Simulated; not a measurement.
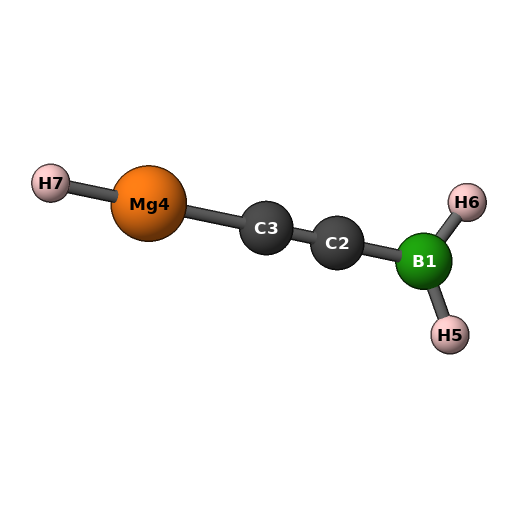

The questions are on Mulliken charges. The geometry was computed by an optimisation with PBE0-D4/def2-TZVP. No frequency run is at hand to confirm it as a minimum. Properties computed with RKS PBE0-D4/def2-TZVP.

Give the Mulliken charges atom by atom.

```
atom  value (e)
  B1      −0.08
  C2      −0.25
  C3      −0.19
 Mg4       0.58
  H5       0.03
  H6       0.03
  H7      −0.10
```

Mulliken values depend strongly on the basis set and can even reverse the polarity of a bond.

Cost: the PBE0-D4/def2-TZVP run behind this (7 atoms in its input) took 55 s on 2 threads of Intel Xeon at 2.5 GHz. The host was shared, and the program was a development build.
